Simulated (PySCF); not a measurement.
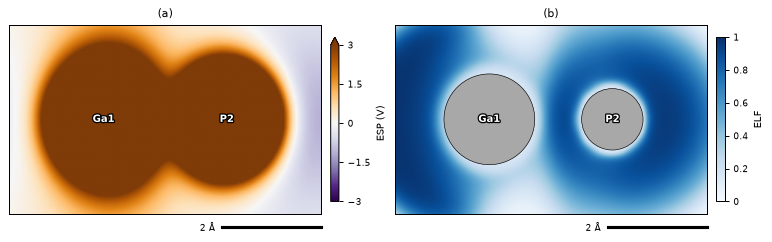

Figure. GaP (triplet). (a) electrostatic potential; (b) electron localisation function on a plane that holds the molecular axis. Grey discs cover the atomic cores in the ELF map.

Level of theory: PBE0/cc-pVDZ(-PP), non-relativistic Hamiltonian with scalar-relativistic core potentials where named, at a bond length of 2.484 Å (PySCF).

```yaml
atoms:
  - { symbol: Ga, position_ang: [0.0000, 0.0000, -0.7702] }
  - { symbol: P, position_ang: [0.0000, 0.0000, 1.7138] }
```

**Describe what can be read from this map.**

The plane passes through Ga and P nuclei.
Ga–P (2.48 Å): the ELF peaks at about 0.90 in the valence shell of P, 1.0 Å from its nucleus, and is about 0.75 at the midpoint.
The ELF also peaks beside P2, away from the bonds: non-bonding electrons, paired or unpaired.
Outside the dense part of the molecule the potential is most negative (−1.1 V) near P2.
